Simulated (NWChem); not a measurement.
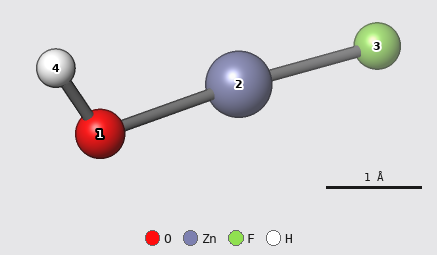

**Figure 1.** The structure as given in the input (ball-and-stick view, seen at a tilt; atoms are numbered from 1 in the order of the input). Sticks mark near contacts. Bond lengths as drawn: F–Zn 1.74 Å, H–O 0.96 Å and O–Zn 1.76 Å.

# ZnHOF: single-point calculation

ZnHOF, computed with HF/cc-pVDZ, RHF (NWChem 7.3.0).

The run did not end well.

**Input**
```
start fhozn
memory 2200 mb
geometry units angstroms noautosym nocenter noautoz
   O       -1.156280       0.305980      -0.270900
   Zn       0.394920      -0.280920       0.315700
   F        1.868320      -0.922620       0.979400
   H       -1.106980       0.897580      -1.024200
   bqO     -3.700530    -0.333020    -1.100050
   bqSi    -4.182800     1.227530    -1.268180
   bqO     -5.785320     1.061600    -0.857000
   bqH     -4.363800    -0.976310    -0.826190
   bqH     -6.311270     1.864520    -0.877400
end
basis spherical bse
   O library cc-pVDZ
   Zn library cc-pVDZ
   F library cc-pVDZ
   H library cc-pVDZ
   bqO library O cc-pVDZ
   bqSi library Si cc-pVDZ
   bqH library H cc-pVDZ
end
scf
   thresh 1e-08
   maxiter 80
   noprint "final vectors analysis"
end
task scf energy
```

Machine: 1 thread of Intel Xeon (Sapphire Rapids), 16 GiB of memory available, shared host.

Launch command:
```bash
nwchem fhozn.nw > fhozn.out
```

**The program's output**
```
Northwest Computational Chemistry Package (NWChem) 7.3.0
             --------------------------------------------------------

           Job information
           ---------------

    nwchem branch   = 7.3.0
    use scalapack   = T
    input           = fhozn.nw
    prefix          = fhozn.
    data base       = ./fhozn.db
    status          = startup
    nproc           =        1

           Memory information
           ------------------

    heap     =     72089598 doubles =      550.0 Mbytes
    stack    =     72089595 doubles =      550.0 Mbytes
    global   =    144179200 doubles =     1100.0 Mbytes (distinct from heap & stack)
    total    =    288358393 doubles =     2200.0 Mbytes
    verify   = yes
    hardfail = no

           Directory information
           ---------------------

  0 permanent = .
  0 scratch   = .

                                NWChem Input Module
                                -------------------

 Scaling coordinates for geometry "geometry" by  1.889725989
 (inverse scale =  0.529177249)

                             Geometry "geometry" -> ""
                             -------------------------

 Output coordinates in angstroms (scale by  1.889725989 to convert to a.u.)

  No.       Tag          Charge          X              Y              Z
 ---- ---------------- ---------- -------------- -------------- --------------
    1 O                    8.0000    -1.15628000     0.30598000    -0.27090000
    2 Zn                  30.0000     0.39492000    -0.28092000     0.31570000
    3 F                    9.0000     1.86832000    -0.92262000     0.97940000
    4 H                    1.0000    -1.10698000     0.89758000    -1.02420000
    5 bqO                  0.0000    -3.70053000    -0.33302000    -1.10005000
    6 bqSi                 0.0000    -4.18280000     1.22753000    -1.26818000
    7 bqO                  0.0000    -5.78532000     1.06160000    -0.85700000
    8 bqH                  0.0000    -4.36380000    -0.97631000    -0.82619000
    9 bqH                  0.0000    -6.31127000     1.86452000    -0.87740000

      Atomic Mass
      -----------

      O                 15.994910
      Zn                63.929100
      F                 18.998400
      H                  1.007825

 Effective nuclear repulsion energy (a.u.)     177.6705137808

            Nuclear Dipole moment (a.u.)
            ----------------------------
        X                 Y               Z
 ---------------- ---------------- ----------------
    34.5919255497   -25.2954185489    28.5239020168

            XYZ format geometry
            -------------------
     9
 geometry
 O                    -1.15628000     0.30598000    -0.27090000
 Zn                    0.39492000    -0.28092000     0.31570000
 F                     1.86832000    -0.92262000     0.97940000
 H                    -1.10698000     0.89758000    -1.02420000
 bqO                  -3.70053000    -0.33302000    -1.10005000
 bqSi                 -4.18280000     1.22753000    -1.26818000
 bqO                  -5.78532000     1.06160000    -0.85700000
 bqH                  -4.36380000    -0.97631000    -0.82619000
 bqH                  -6.31127000     1.86452000    -0.87740000

 ==============================================================================
                                internuclear distances
 ------------------------------------------------------------------------------
       center one      |      center two      | atomic units |  angstroms
 ------------------------------------------------------------------------------
    2 Zn               |   1 O                |     3.32440  |     1.75920
    3 F                |   2 Zn               |     3.28572  |     1.73873
    4 H                |   1 O                |     1.81245  |     0.95910
    5 bqO              |   1 O                |     5.19899  |     2.75118
    6 bqSi             |   5 bqO              |     3.10293  |     1.64200
    7 bqO              |   5 bqO              |     4.76210  |     2.52000
    7 bqO              |   6 bqSi             |     3.14210  |     1.66273
    8 bqH              |   5 bqO              |     1.82116  |     0.96372
    8 bqH              |   6 bqSi             |     4.26133  |     2.25500
    8 bqH              |   7 bqO              |     4.69579  |     2.48490
    9 bqH              |   5 bqO              |     6.46240  |     3.41975
    9 bqH              |   6 bqSi             |     4.26293  |     2.25585
    9 bqH              |   7 bqO              |     1.81426  |     0.96006
    9 bqH              |   8 bqH              |     6.50943  |     3.44464
 ------------------------------------------------------------------------------
                         number of included internuclear distances:         14
 ==============================================================================

 ==============================================================================
                                 internuclear angles
 ------------------------------------------------------------------------------
        center 1       |       center 2       |       center 3       |  degrees
 ------------------------------------------------------------------------------
    2 Zn               |   1 O                |   4 H                |   114.98
    2 Zn               |   1 O                |   5 bqO              |   146.98
    4 H                |   1 O                |   5 bqO              |    87.37
    1 O                |   2 Zn               |   3 F                |   176.04
    1 O                |   5 bqO              |   6 bqSi             |    94.69
    1 O                |   5 bqO              |   7 bqO              |   127.41
    1 O                |   5 bqO              |   8 bqH              |   134.90
    1 O                |   5 bqO              |   9 bqH              |   122.49
    5 bqO              |   6 bqSi             |   7 bqO              |    99.38
    6 bqSi             |   5 bqO              |   8 bqH              |   117.47
    5 bqO              |   6 bqSi             |   9 bqH              |   121.85
    5 bqO              |   8 bqH              |   7 bqO              |    80.95
    5 bqO              |   7 bqO              |   9 bqH              |   156.06
    8 bqH              |   5 bqO              |   9 bqH              |    83.40
    5 bqO              |   6 bqSi             |   7 bqO              |    99.38
    6 bqSi             |   5 bqO              |   8 bqH              |   117.47
    5 bqO              |   6 bqSi             |   9 bqH              |   121.85
    7 bqO              |   6 bqSi             |   8 bqH              |    77.09
    6 bqSi             |   7 bqO              |   9 bqH              |   116.06
    8 bqH              |   6 bqSi             |   9 bqH              |    99.57
    7 bqO              |   6 bqSi             |   5 bqO              |    99.38
    7 bqO              |   8 bqH              |   5 bqO              |    80.95
    5 bqO              |   7 bqO              |   9 bqH              |   156.06
    7 bqO              |   6 bqSi             |   8 bqH              |    77.09
    6 bqSi             |   7 bqO              |   9 bqH              |   116.06
    8 bqH              |   7 bqO              |   9 bqH              |   178.25
    8 bqH              |   5 bqO              |   6 bqSi             |   117.47
    5 bqO              |   8 bqH              |   7 bqO              |    80.95
    8 bqH              |   5 bqO              |   9 bqH              |    83.40
    8 bqH              |   6 bqSi             |   7 bqO              |    77.09
    8 bqH              |   6 bqSi             |   9 bqH              |    99.57
    8 bqH              |   7 bqO              |   9 bqH              |   178.25
    9 bqH              |   6 bqSi             |   5 bqO              |   121.85
    9 bqH              |   7 bqO              |   5 bqO              |   156.06
    9 bqH              |   5 bqO              |   8 bqH              |    83.40
    9 bqH              |   7 bqO              |   6 bqSi             |   116.06
    9 bqH              |   6 bqSi             |   8 bqH              |    99.57
    9 bqH              |   7 bqO              |   8 bqH              |   178.25
 ------------------------------------------------------------------------------
                            number of included internuclear angles:         38
 ==============================================================================

                      Basis "ao basis" -> "" (spherical)
                      -----
  [basis functions not shown]

 Summary of "ao basis" -> "" (spherical)
 ------------------------------------------------------------------------------
       Tag                 Description            Shells   Functions and Types
 ---------------- ------------------------------  ------  ---------------------
 O                          cc-pVDZ                  6       14   3s2p1d
 Zn                         cc-pVDZ                 15       43   6s5p3d1f
 F                          cc-pVDZ                  6       14   3s2p1d
 H                          cc-pVDZ                  3        5   2s1p
 bqO                        cc-pVDZ                  6       14   3s2p1d
 bqSi                       cc-pVDZ                  8       18   4s3p1d
 bqH                        cc-pVDZ                  3        5   2s1p

                                 NWChem SCF Module
                                 -----------------

  ao basis        = "ao basis"
  functions       =   132
  atoms           =     9
  closed shells   =    24
  open shells     =     0
  charge          =   0.00
  wavefunction    = RHF
  input vectors   = atomic
  output vectors  = ./fhozn.movecs
  use symmetry    = F
  symmetry adapt  = F

 Summary of "ao basis" -> "ao basis" (spherical)
 ------------------------------------------------------------------------------
       Tag                 Description            Shells   Functions and Types
 ---------------- ------------------------------  ------  ---------------------
 O                          cc-pVDZ                  6       14   3s2p1d
 Zn                         cc-pVDZ                 15       43   6s5p3d1f
 F                          cc-pVDZ                  6       14   3s2p1d
 H                          cc-pVDZ                  3        5   2s1p
 bqO                        cc-pVDZ                  6       14   3s2p1d
 bqSi                       cc-pVDZ                  8       18   4s3p1d
 bqH                        cc-pVDZ                  3        5   2s1p

 Forming initial guess at       0.5s

      Superposition of Atomic Density Guess
      -------------------------------------

 Sum of atomic energies:       -1952.49345677

      Non-variational initial energy
      ------------------------------

 Total energy =   -1952.666419
 1-e energy   =   -3081.345294
 2-e energy   =     951.008361
 HOMO         =      -0.460113
 LUMO         =      -0.098318

 Starting SCF solution at      60.8s

 ----------------------------------------------
         Quadratically convergent ROHF

 Convergence threshold     :          1.000E-08
 Maximum no. of iterations :           80
 Final Fock-matrix accuracy:          1.000E-10
 ----------------------------------------------

              iter       energy          gnorm     gmax       time
             ----- ------------------- --------- --------- --------
                 1    -1952.6861993851  1.37D+00  3.01D-01    101.8
                 2    -1952.7735961192  2.85D-01  6.13D-02    185.8
                 3    -1952.7798436556  1.33D-02  3.84D-03    332.9
```

**Outcome**

```csv
quantity,value
outcome,stopped at the time limit
basis functions,132
wall time,5.9 min
peak memory,0.14 GiB
```

**What went wrong**

The run was cut off by its time limit, so the output is incomplete.
